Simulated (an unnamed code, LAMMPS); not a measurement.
# Liquid diethyl ether at 300 K (75 atoms) in motion, part 2 of 3

How do the atoms of liquid diethyl ether at 300 K (75 atoms) move, and what local order do they keep?

unnamed code; Kohn-Sham DFT, LDA, PAW (set soft_2), plane waves.

The cell: 20 C, 5 O and 50 H. The network of contacts between molecules at the start is that of the classical potential that made the cell. The functional has no dispersion term. The density was typed from a rule of thumb and may lie off the real one at this temperature. Sampling is at Γ alone, for a cell whose shortest periodic width is 10 Å.

So far: The structure; The classical run that made the cell; Dynamics at 300 K.

## Step 3: Dynamics at 300 K (continued)

Rows from the run:

```
time (fs)  T (K)  potential (meV/atom)
      0.0    296                   0.0
     26.5    293                  -2.4
     53.5    279                  -2.8
     80.0    308                  -5.7
    106.5    309                   0.1
    133.5    305                   2.2
    160.0    314                   0.6
    186.5    303                  -1.6
    213.5    269                  -8.0
    240.0    301                  -5.2
    266.5    276                  -2.4
    293.5    316                  -3.2
    320.0    298                  -3.5
    346.5    303                  -4.7
    373.5    290                  -2.5
    400.0    297                 -10.1
```

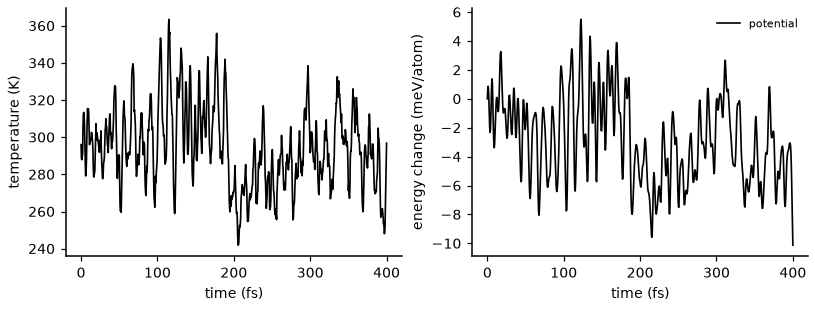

Temperature and energies against time.

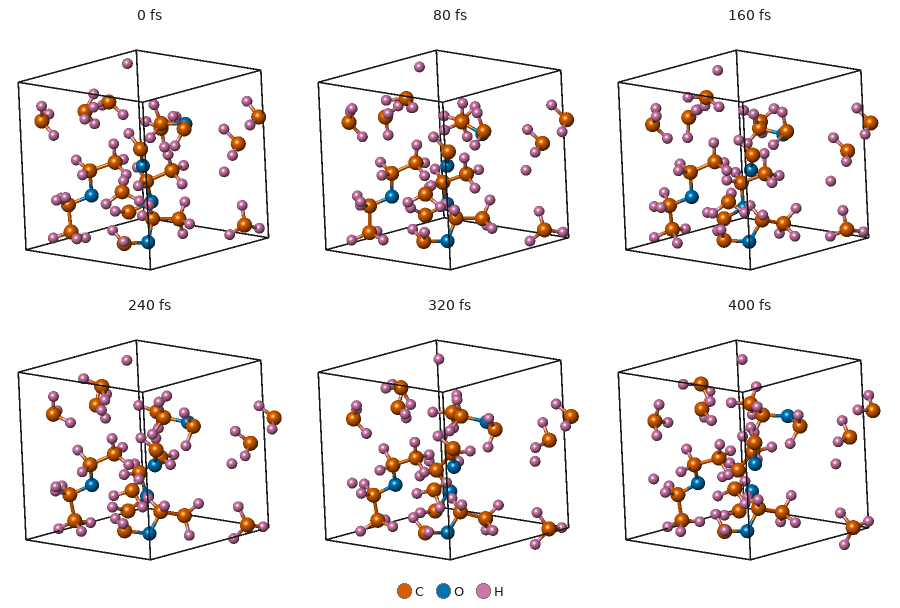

6 frames of the run. Bonds to atoms that aren't drawn are left out.

Mean square displacement from the first frame to the last: C 0.90 Å², O 0.40 Å², H 1.4 Å².

Mean square displacement against time lag:

```
time lag (fs)   C (Å²)  H (Å²)   O (Å²)
          0.5   1.6e-5  1.8e-4   1.3e-5
         17.0  0.00995  0.0552  0.00930
         33.5   0.0259   0.104   0.0254
         50.0   0.0492   0.169   0.0468
         58.5   0.0620   0.211   0.0579
         75.0   0.0905   0.272   0.0819
         91.5    0.122   0.334    0.107
        108.5    0.156   0.402    0.134
        125.0    0.188   0.444    0.159
        141.5    0.221   0.500    0.182
        150.0    0.236   0.529    0.193
        166.5    0.268   0.586    0.216
        183.0    0.302   0.655    0.238
        200.0    0.337   0.719    0.254
```

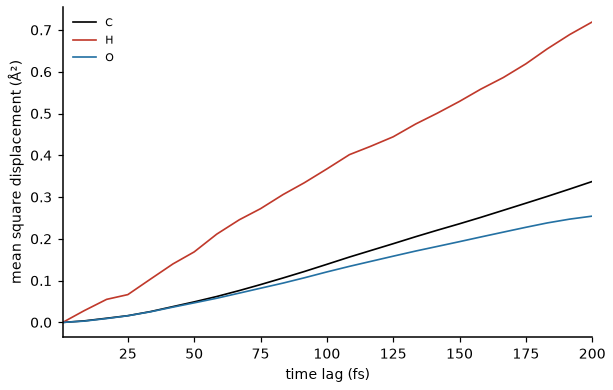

Mean square displacement, plotted against time lag.

The drift taken off is the plain mean over atoms, not the centre of mass, so with hydrogen in the cell the heavy atoms' values at short lags are too large.

Over the second half of 400 fs the temperature averages 286 K with swings of 19 K r.m.s. From first frame to last H has the largest mean square displacement, 1.4 Å² at the end; the farthest move is 2.41 Å. The run spans 0.40 ps, too short for its means to be equilibrium values.

## Step 4: Distances and neighbours late in the run

The g(r) is a mean over the second half; what follows it is taken at the last frame.

Density 0.71 g/cm³, 11.56 Å³ an atom.

Mean of 14 frames. g(r), total and by pair (bins of 0.2 Å):

```
r (Å)  total   H-H   H-C   H-O   C-C    C-O   O-O
 1.00   2.04  0.00  5.75  0.00  0.00   0.00  0.00
 1.20   2.95  0.00  8.28  0.00  0.00   0.15  0.00
 1.40   0.88  0.00  0.00  0.00  3.74  17.20  0.00
 1.60   0.42  0.31  0.00  0.00  3.89   0.21  0.00
 1.80   1.42  3.17  0.00  0.06  0.00   0.00  0.00
 2.00   0.83  0.34  0.69  4.89  0.00   0.00  0.00
 2.20   1.55  0.65  3.01  1.70  0.26   0.67  0.00
 2.40   1.11  1.48  0.30  0.69  1.31   5.33  0.00
 2.60   1.06  1.50  0.59  1.96  0.00   0.11  0.00
 2.80   0.68  0.76  0.60  1.49  0.00   0.00  0.00
 3.00   0.73  1.01  0.66  0.40  0.19   0.00  0.00
 3.20   0.80  0.96  0.80  0.86  0.00   0.19  0.00
 3.40   0.73  0.68  0.83  1.32  0.18   0.26  0.00
 3.60   0.79  0.66  0.83  0.81  1.60   0.29  0.00
 3.80   0.91  0.84  1.04  0.79  1.11   0.61  0.00
 4.00   1.09  1.02  1.20  0.97  1.39   0.66  0.00
 4.20   1.00  1.00  1.05  0.76  1.14   0.67  2.23
 4.40   1.06  1.19  0.97  0.90  1.04   0.91  1.65
 4.60   1.08  1.19  1.04  0.92  1.07   0.65  0.37
```

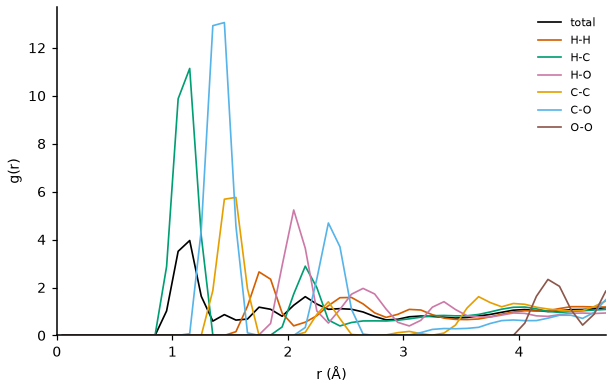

Pair distribution functions, lightly smoothed.

Bonds by pair of elements; cutoffs follow the first minimum of g(r), held within bounds set by covalent radii, and pairs that aren't listed don't count as bonded:

```
pair A-B  cutoff (Å)  bonds  mean length (Å)  spread (Å)  shortest (Å)  B about A  A about B
     H-C        1.34     50             1.11       0.032          1.04          1        2.5
     C-C        1.85     10              1.5       0.019          1.46          1          1
     C-O        1.73     10             1.40       0.031          1.34        0.5          2
```

How many atoms have how many bonded neighbours:

```
element  mean   1  2   4
      C     4   0  0  20
      H     1  50  0   0
      O     2   0  5   0
```

Bond angles (no mean is given where the spread exceeds 20°):

```
angle  count  mean (°)  spread (°)
C-C-H     50       111         4.1
H-C-H     40       107         3.5
H-C-O     20       109         3.2
C-C-O     10       110         3.2
C-O-C      5       114         1.6
```

First main peaks of g(r), for some of the pairs, lie near 1.8 Å (H-H), 1.1 Å (H-C), 2.0 Å (H-O), 1.5 Å (C-C) and 1.4 Å (C-O). With the cutoffs above, all C atoms have 4, all H atoms have 1 and all O atoms have 2 bonded neighbours. The C-C-H angle averages 111° with a spread of 4°.

## Step 5: Single point at the last frame

The last frame is solved once more, with the analyses that the dynamics left out.

File input.yaml:

```yaml
crystal:
  lattice:
    - [9.53465, 0.0, 0.0]
    - [0.0, 9.53465, 0.0]
    - [0.0, 0.0, 9.53465]
  atoms:
    - { symbol: C, position: [0.91128, 0.19206, 0.71529] }
    - { symbol: C, position: [0.96614, 0.04628, 0.6976] }
    - { symbol: O, position: [0.93398, 0.00957, 0.56077] }
    - { symbol: C, position: [0.99274, 0.87414, 0.5238] }
    - { symbol: C, position: [0.92718, 0.82855, 0.3893] }
    - { symbol: H, position: [0.91809, 0.23901, 0.82014] }
    - { symbol: H, position: [0.79688, 0.18633, 0.68362] }
    - { symbol: H, position: [0.96879, 0.25847, 0.64695] }
    - { symbol: H, position: [0.08293, 0.03777, 0.72355] }
    - { symbol: H, position: [0.91393, 0.96756, 0.76973] }
    - { symbol: H, position: [0.97587, 0.80262, 0.61142] }
    - { symbol: H, position: [0.10816, 0.89014, 0.52054] }
    - { symbol: H, position: [0.9288, 0.90811, 0.31062] }
    - { symbol: H, position: [0.81714, 0.80776, 0.4113] }
    - { symbol: H, position: [0.9678, 0.72793, 0.34247] }
    - { symbol: C, position: [0.16445, 0.25081, 0.39388] }
    - { symbol: C, position: [0.18961, 0.14835, 0.27825] }
    - { symbol: O, position: [0.13441, 0.19916, 0.14806] }
    - { symbol: C, position: [0.17545, 0.12851, 0.02983] }
    - { symbol: C, position: [0.11163, 0.98281, 0.01958] }
    - { symbol: H, position: [0.23416, 0.35165, 0.37497] }
    - { symbol: H, position: [0.1961, 0.20414, 0.48915] }
    - { symbol: H, position: [0.0477, 0.29256, 0.40699] }
    - { symbol: H, position: [0.31058, 0.13741, 0.26106] }
    - { symbol: H, position: [0.14736, 0.0417, 0.30063] }
    - { symbol: H, position: [0.29042, 0.11835, 0.02518] }
    - { symbol: H, position: [0.14865, 0.18395, 0.93529] }
    - { symbol: H, position: [0.14319, 0.93672, 0.91863] }
    - { symbol: H, position: [0.99527, 0.99654, 0.03729] }
    - { symbol: H, position: [0.13422, 0.90733, 0.10322] }
    - { symbol: C, position: [0.56081, 0.35805, 0.44565] }
    - { symbol: C, position: [0.62931, 0.2223, 0.40328] }
    - { symbol: O, position: [0.56497, 0.18328, 0.27673] }
    - { symbol: C, position: [0.6295, 0.07816, 0.20866] }
    - { symbol: C, position: [0.61458, 0.08601, 0.05261] }
    - { symbol: H, position: [0.44583, 0.34261, 0.46661] }
    - { symbol: H, position: [0.57013, 0.43727, 0.35919] }
    - { symbol: H, position: [0.60273, 0.41006, 0.5422] }
    - { symbol: H, position: [0.74522, 0.22399, 0.38472] }
    - { symbol: H, position: [0.60315, 0.14017, 0.48251] }
    - { symbol: H, position: [0.59066, 0.97181, 0.24107] }
    - { symbol: H, position: [0.73666, 0.08153, 0.24261] }
    - { symbol: H, position: [0.69616, 0.15142, 0.00927] }
    - { symbol: H, position: [0.50936, 0.12886, 0.02985] }
    - { symbol: H, position: [0.62732, 0.98107, 0.00453] }
    - { symbol: C, position: [0.35934, 0.04256, 0.6618] }
    - { symbol: C, position: [0.48658, 0.95383, 0.694] }
    - { symbol: O, position: [0.44416, 0.81791, 0.72948] }
    - { symbol: C, position: [0.55478, 0.72234, 0.74574] }
    - { symbol: C, position: [0.50578, 0.57895, 0.78699] }
    - { symbol: H, position: [0.2895, 0.99224, 0.59431] }
    - { symbol: H, position: [0.38781, 0.14387, 0.61189] }
    - { symbol: H, position: [0.30257, 0.05985, 0.75971] }
    - { symbol: H, position: [0.55789, 0.93645, 0.60116] }
    - { symbol: H, position: [0.55084, 0.00583, 0.7785] }
    - { symbol: H, position: [0.63418, 0.75834, 0.81405] }
    - { symbol: H, position: [0.61582, 0.70627, 0.65109] }
    - { symbol: H, position: [0.44188, 0.52834, 0.70456] }
    - { symbol: H, position: [0.43153, 0.56166, 0.87232] }
    - { symbol: H, position: [0.59832, 0.51425, 0.8026] }
    - { symbol: C, position: [0.83819, 0.50912, 0.95968] }
    - { symbol: C, position: [0.79638, 0.60379, 0.08283] }
    - { symbol: O, position: [0.66656, 0.66137, 0.06648] }
    - { symbol: C, position: [0.5934, 0.69071, 0.19243] }
    - { symbol: C, position: [0.45978, 0.75103, 0.14958] }
    - { symbol: H, position: [0.84279, 0.58118, 0.86516] }
    - { symbol: H, position: [0.75932, 0.4267, 0.93855] }
    - { symbol: H, position: [0.94063, 0.46371, 0.97232] }
    - { symbol: H, position: [0.78696, 0.52989, 0.17547] }
    - { symbol: H, position: [0.87963, 0.68836, 0.11463] }
    - { symbol: H, position: [0.66207, 0.75744, 0.26502] }
    - { symbol: H, position: [0.57877, 0.59289, 0.24721] }
    - { symbol: H, position: [0.39166, 0.76505, 0.23982] }
    - { symbol: H, position: [0.40399, 0.68104, 0.07439] }
    - { symbol: H, position: [0.45981, 0.85443, 0.10089] }
kpoints:
  mp_grid: { grid: [1, 1, 1] }
hamiltonian:
  xc: lda
scf:
  occupations: { method: fixed }
output:
  forces: true
  stress: true
  populations: true
  dos:
    method: { smearing: { sigma: 0.15 } }
    de: 0.1
    projected: { site_lists: { C: [C], H: [H], O: [O] } }
  eigenvalues: true
  write_density: true
  write_potential: true
  volumetric_format: npy
```

Launch:

```bash
dft run input.yaml --threads 4 --pin off --max-ram 8192MiB --backend cpu --events-out ev --progress --plain --runs-dir out
```

Numbers of over 12 decimals in the logs are rounded to 6 here.

Output:

```text
[...]
Crystal: 75 atoms, lattice volume = 866.791 Å³
Basis set: ecut = 420 eV, 16879 PW (Γ)
Bands: 155, of which v1, the nominal top of the filled ones, is band 80 counted from 1 (79 counted from 0)
Symmetry: 1 space group operations
[...]
k-points: 1
[...]
SCF iter   1: F=—  HF=-8418.377887 eV  |F-HF|=—  |Δ(HF+E_count)|=         —  Δρ=8.84e-3  dr2=5.75e-1  ethr=1.77e-3  ⟨swp⟩=5.0  Hψ=546  notcnv=0  defer=73
[...]
SCF iter  10: F=-8418.219879 eV  HF=-8418.219879 eV  |F-HF|=3.06e-8  |Δ(HF+E_count)|=   2.47e-7  Δρ=7.82e-7  dr2=9.32e-9  ethr=6.25e-11  ⟨swp⟩=23.0  Hψ=1450  notcnv=0
SCF 1 converged in 10 iterations: F = -8418.219879 eV  dr2 = 9.32e-9
[...]
SCF converged after 10 iterations
Free energy (F): -8418.219879 eV
[...]
Internal energy: -8418.219879 eV  (E = F + TS)
E sigma→0 (E₀):  -8418.219879 eV
Fermi energy:    -2.048959 eV
[...]
--- Forces (eV/Å), atoms counted from 1 ---
  atom   1  C     -1.46670664    -0.84606691     0.53439759
  atom   2  C      0.21266423    -0.51529642     0.98987133
  atom   3  O      0.53537741    -1.25574583    -0.77920119
  atom   4  C      0.24522609     1.69492015     0.00960564
  atom   5  C      0.07986881    -1.49641087     0.55816348
  atom   6  H      0.03908176    -0.28739148     0.26984720
  atom   7  H      0.81832010     0.38967437     0.17517675
  atom   8  H      0.46314266     0.92978995    -1.01607500
  atom   9  H     -0.72704243     0.11311319    -0.42803734
  atom  10  H      0.21775583     0.47263302    -0.09517909
  atom  11  H     -0.32119754    -0.49499577     0.30894633
  atom  12  H      0.02934703    -0.17413210    -0.30025961
  atom  13  H      0.25703815     0.92149055    -0.78926617
  atom  14  H     -0.57488710    -0.06433881     0.00804712
[...]
atom  74  H      0.28126038     0.11338315     0.30085780
  atom  75  H      0.53931665     0.32247275    -0.27631100
  max |Σ_I F_I| component: 5.94e-5 eV/Å
--- Stress (GPa, compression-positive) ---
       -0.455862      -0.233314       0.416660
       -0.233314      -0.771544      -0.566791
        0.416660      -0.566791       0.853234
  P = ⅓ Tr σ = -0.1247 GPa (-1.247 kbar)
--- Band table (eV) ---
[...]
--- Löwdin populations: 75 sites ---
  site symbol       q [e]
     0      C      4.4843
     1      C      4.0398
     2      O      6.3352
[...]
74      H      0.8069
  spilling = 0.012344 (of n_electrons = 160.000000)
```

Wall time 3.5 s (4 threads of Arm Neoverse V2, shared host); peak memory 0.68 GiB.

Numbers from this run:

```yaml
free_energy: -8418.2199 eV
free_energy_per_atom: -112.2429 eV/atom
scf_cycles: 10
pressure: -0.1247 GPa
r_m_s_force_component: 0.7488 eV/Å
longest_force: 3.487 eV/Å
fermi_energy: -2.049 eV
spacing_of_highest_filled_and_lowest_empty_level: 4.344 eV
spilling_of_the_projection: 0.01234
```

Length of the force by element:

```
element  coordination  atoms  mean length of the force (eV/Å)  spread  least  most
      C           all     20                             1.67   0.701  0.409  3.49
      H           all     50                            0.858   0.514  0.217  2.22
      O           all      5                             1.35   0.495  0.609  2.09
```

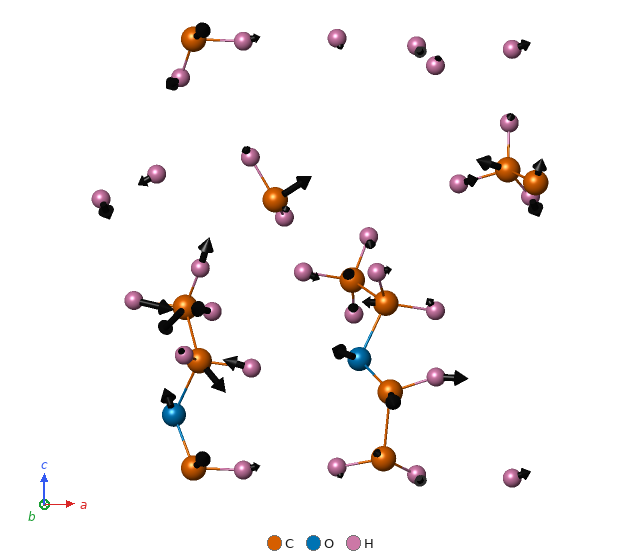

Forces as arrows; the longest in the cell is 3.49 eV/Å. Drawn is a slice 4 Å thick, seen along the normal of the ac plane. Bonds to atoms that aren't drawn are left out.

(Continued in part 3 of 3.)

[Logs are printed without paths, hosts, clocks, repeated set-up lines and the standing remarks that a program may print on its own settings, such as how far it seeks lower states.]

[Hosts, paths, dates, database ids (printed as entryN), source tags and the programs' standing remarks are cut or masked in the printed files.]
